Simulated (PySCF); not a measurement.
**FNa (SMILES [F][Na]): levels of theory compared**

Aim: a comparison of 3 runs (MP2/STO-6G, CCSDT/STO-6G, CISD/STO-6G) of FNa. 

The calculation is run with PySCF 2.14.0.

### Step 1. The molecule

FNa: 2 atoms, total charge 0, spin state singlet. SMILES: `[F][Na]`. The start is not the relaxed shape.

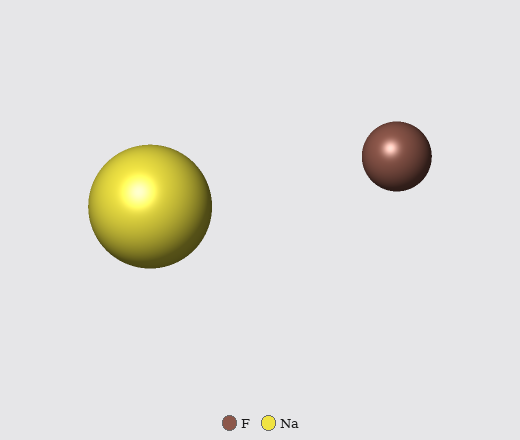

The structure, seen from a chosen angle (fluorine brown, sodium yellow).

### Step 2. A single-point energy at MP2/STO-6G (run 1)

mol.xyz

```xyz
2

F     -1.622907     0.510286    -0.846828
Na     0.833600    -0.300300     0.426500
```

run.py

```python
from pyscf import gto, scf, mp

mol = gto.Mole()
mol.atom = 'mol.xyz'
mol.max_memory = 1860
mol.basis = 'sto-6g'
mol.verbose = 3
mol.charge = 0
mol.build()

mf = scf.RHF(mol)
mf.conv_tol = 1e-10
mf.kernel()
if not mf.converged:
    mf = mf.newton().run(mf.mo_coeff, mf.mo_occ)

pt = mp.MP2(mf, frozen=2).run()
e_final = pt.e_tot
print('E = %.10f Eh' % e_final)
```

Run with:

```console
$ OMP_NUM_THREADS=1 python run.py
```

Log:

```text
converged SCF energy = -259.933428460897
E(RMP2) = -259.989606472895  E_corr = -0.0561780119978619
E(SCS-RMP2) = -259.990889054585  E_corr = -0.0574605936878043
E = -259.9896064729 Eh
```

Wall time 0.93 s (1 thread of Intel Xeon Platinum 8259CL at 2.50GHz (Skylake/Cascade Lake), shared host); peak memory 0.12 GiB.

### Step 3. The energy at CCSDT/STO-6G (run 2)

input.xyz

```xyz
2
FNa
F     -1.622907     0.510286    -0.846828
Na     0.833600    -0.300300     0.426500
```

run.py

```python
from pyscf import gto, cc

mol = gto.M(
    atom='input.xyz',
    basis='sto-6g',
    verbose=3,
    max_memory=1860,
)

mf = mol.RHF()
mf.conv_tol = 1e-10
mf.kernel()
if not mf.converged:
    mf = mf.newton().run(mf.mo_coeff, mf.mo_occ)

mycc = cc.CCSDT(mf, frozen=2)
mycc.kernel()
energy = mycc.e_tot
print(f'total energy: {energy:.8f} hartree')
```

Run with:

```console
$ OMP_NUM_THREADS=1 python run.py
```

Log:

```text
converged SCF energy = -259.933428460897
_make_eris_incore_RCCSDT

WARN: A large `blksize` is being used, which may cause large memory consumption
      for storing contraction intermediates. If memory is sufficient, consider using
      `pyscf.cc.rccsdt_highm.RCCSDT` instead.

RCCSDT converged
E(RCCSDT) = -260.0115626892908   E_corr = -0.07813422839335418
E_corr(same-spin) = -0.0130981007436263
E_corr(oppo-spin) = -0.0650361276497279
total energy: -260.01156269 hartree
```

Run time: 2.1 s. Hardware: 1 thread of Intel Xeon Platinum 8259CL at 2.50GHz (Skylake/Cascade Lake), shared host; peak memory 0.12 GiB.

### Step 4. A single-point energy at CISD/STO-6G (run 3)

mol.xyz: that of step 2 with these lines changed.

```diff
@@ -1,3 +1,3 @@
 2
-
+FNa
 F     -1.622907     0.510286    -0.846828
```

job.py

```python
from pyscf import gto, scf, ci

system = gto.M(
    atom='mol.xyz',
    max_memory=1860,
    basis='sto-6g',
    verbose=3,
    spin=0,
    charge=0,
)

mf = scf.RHF(system)
mf.conv_tol = 1e-10
mf.kernel()
if not mf.converged:
    mf = mf.newton().run(mf.mo_coeff, mf.mo_occ)

cisd = ci.CISD(mf, frozen=2)
cisd.kernel()
e_tot = cisd.e_tot
print('E = %.10f Eh' % e_tot)
```

Run with:

```console
$ OMP_NUM_THREADS=1 python job.py
```

Log:

```text
converged SCF energy = -259.933428460897
E(RCISD) = -259.9988006371844  E_corr = -0.06537217628696666
E = -259.9988006372 Eh
```

Run time: 1 s. Hardware: 1 thread of Intel Xeon Platinum 8259CL at 2.50GHz (Skylake/Cascade Lake), shared host; peak memory 0.1 GiB.

### Step 5. Overview of the runs

```tsv
run	level	energy (Eh)	dipole moment (D) of the reference	correlation energy (mEh)	wall time
1	MP2/STO-6G	-259.989606	11.29	-56.2	0.93 s
2	CCSDT/STO-6G	-260.011563	11.29	-78.1	2.1 s
3	CISD/STO-6G	-259.998801	11.29	-65.4	1 s
```

### Step 6. Outcome

| quantity | value |
| --- | --- |
| run 3: total energy | -259.99880 Eh |
| run 3: dipole moment (Hartree–Fock density) | 11.29 D |
| run 3: correlation energy (2 core orbitals frozen) | -65.4 mEh |

All runs together took 4.1 s, the longest 2.1 s.
